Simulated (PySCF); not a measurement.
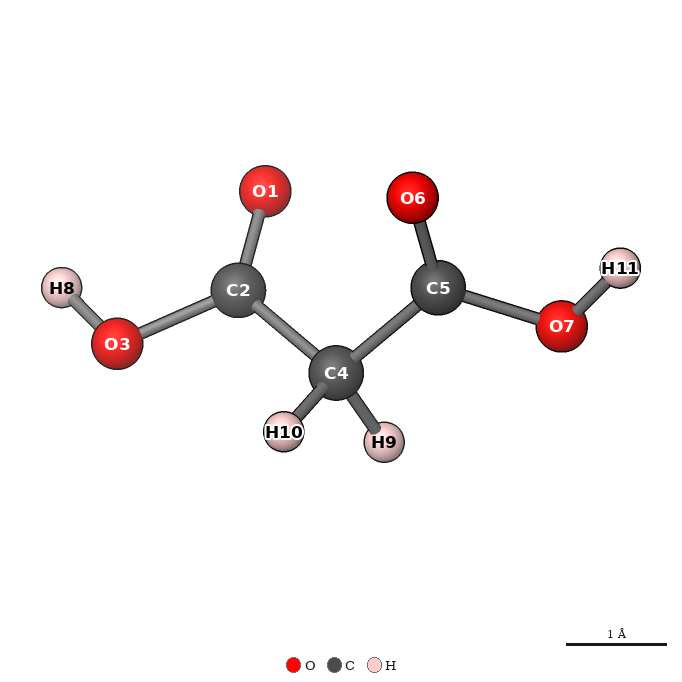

Numbered structure. Computed geometry: PBE0-D3(BJ)/def2-SVP optimisation. No frequency run is at hand to confirm it as a minimum.

Describe the coordination of atom 2.

Answer. C2 has 3 neighbours (O1 at 1.20, O3 at 1.34, C4 at 1.51 Å); the arrangement is trigonal planar.

What is the geometry at C5?

Answer. C5 has 3 neighbours (C4 at 1.51, O6 at 1.20, O7 at 1.34 Å); the arrangement is trigonal planar.

Describe the coordination of atom 7.

Answer. O7 has 2 neighbours (C5 at 1.34, H11 at 0.97 Å); the arrangement is bent.

How are the neighbours of atom 4 arranged?

Answer. C4 has 4 neighbours (C2 at 1.51, C5 at 1.51, H9 at 1.10, H10 at 1.10 Å); the arrangement is tetrahedral.

What is the dihedral angle C2–C4–C5–O6?

Answer. 54° in size, that is gauche.

The PBE0-D3(BJ)/def2-SVP geometry optimisation behind this (11 atoms in its input) took 61 s (wall time) on one thread (processor not recorded).
